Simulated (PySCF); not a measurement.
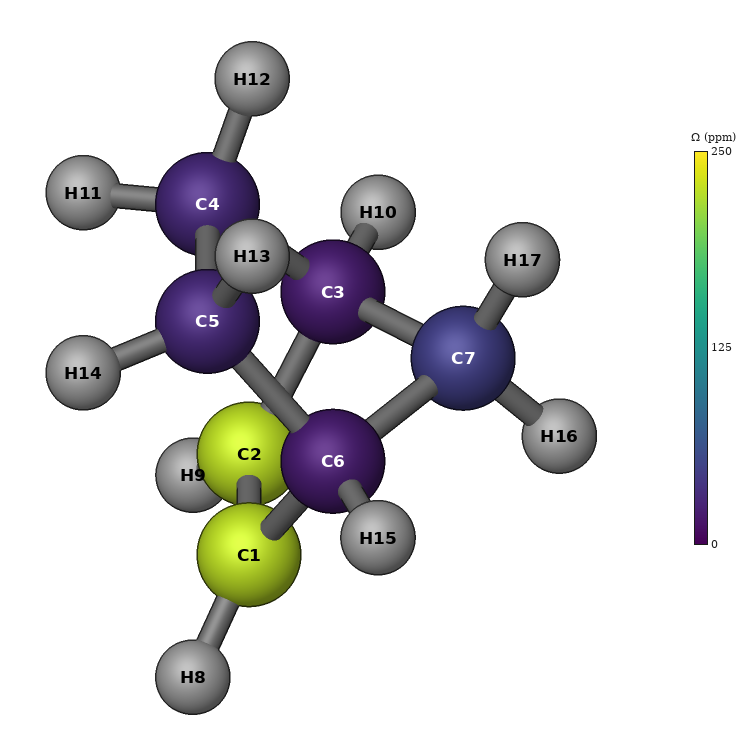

The C atoms are coloured by the span of their shielding tensor. The geometry was computed by an optimisation with GFN2-xTB. No frequency run is at hand to confirm it as a minimum. Properties computed with GIAO PBE0/pcSseg-1 NMR shielding, non-relativistic, gas phase (PySCF 2.14.0). Principal shieldings σ11 ≤ σ22 ≤ σ33, span Ω = σ33 − σ11, skew κ = 3(σiso − σ22)/Ω.

### Which C atom has the most anisotropic shielding?

C1, C2, with a span of 225 ppm.

Give the shielding tensors of the C atoms.

```
  atom    σ11    σ22    σ33   σiso      Ω      κ
C1, C2  −67.3   36.8  158.1   42.5  225.4   0.08
C3, C6  133.2  139.2  153.5  142.0   20.3   0.40
C4, C5  146.9  155.9  176.4  159.7   29.5   0.39
    C7  110.0  135.4  157.3  134.2   47.3  −0.07
```

Shieldings and span in ppm.

The PBE0/pcSseg-1 NMR shielding run behind this (17 atoms in its input) needed 19 s (wall time) on one thread (processor not recorded).
